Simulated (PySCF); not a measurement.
```xyz
13

Si   -0.1231    0.5227   -0.7416
C     0.7267    0.6930   -2.3786
Cl   -2.0530   -0.2697   -0.9980
B     0.1846   -0.8932    0.5933
Si   -0.3660   -0.6289    2.5080
F    -0.2962    2.0166   -0.1222
H     1.7559    1.0584   -2.2366
H     0.7682   -0.2791   -2.8915
H     0.1896    1.4104   -3.0172
H     0.5730   -1.9725    0.2129
H    -1.0523   -1.8236    3.0904
H    -1.2193    0.5772    2.7272
H     0.9200   -0.4255    3.2596
```

Geometry: PBE0-D3(BJ)/def2-SVP.

All numbers below come from PBE0/pcSseg-1, SCF density, gas phase, non-relativistic in PySCF 2.14.0.

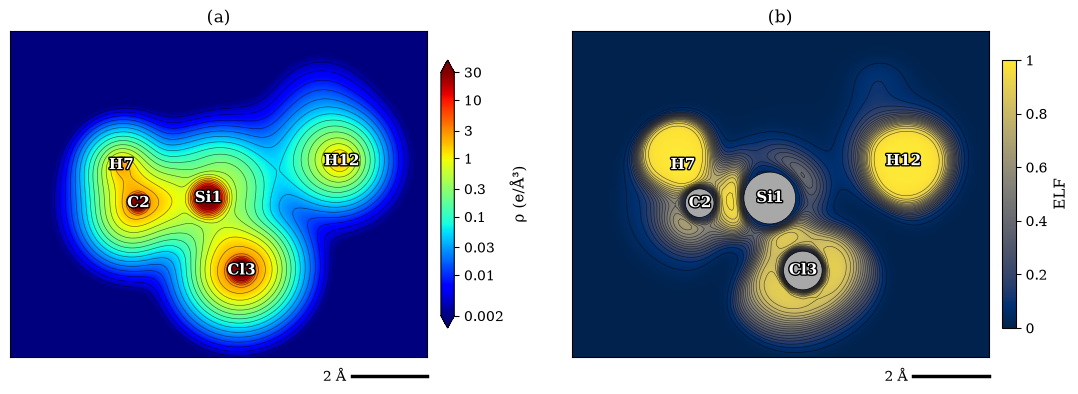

CH$_{7}$BClFSi$_{2}$ (SMILES C[Si](F)(Cl)B[SiH3]). (a) electron density; (b) ELF on the plane of atoms Si1, C2 and H7. Grey discs cover the atomic cores in the ELF map.

Question: Interpret the plot.

Answer: The plane passes through Si, C, Cl and H nuclei. C–Si (1.85 Å): the density is about 1 e/Å³ at the midpoint; the ELF peaks at about 0.95 between the atoms; a covalent bond. Si–Cl (2.10 Å): the density is about 0.83 e/Å³ at the midpoint; the ELF peaks at about 0.85 between the atoms (a shared but strongly polarised pair). C–H (1.10 Å): ρ is about 1.9 e/Å³ halfway; the ELF climbs to about 1 towards the hydrogen, as it does in any bond to H: an ordinary covalent bond to hydrogen. The ELF also peaks beside Cl3, away from the bonds: lone-pair regions.

The PBE0/pcSseg-1 NMR shielding run behind this (13 atoms in its input) took 24 s on one thread of Arm Neoverse V2, with a peak memory of 0.88 GiB. The host was shared with other jobs, which can slow a run.
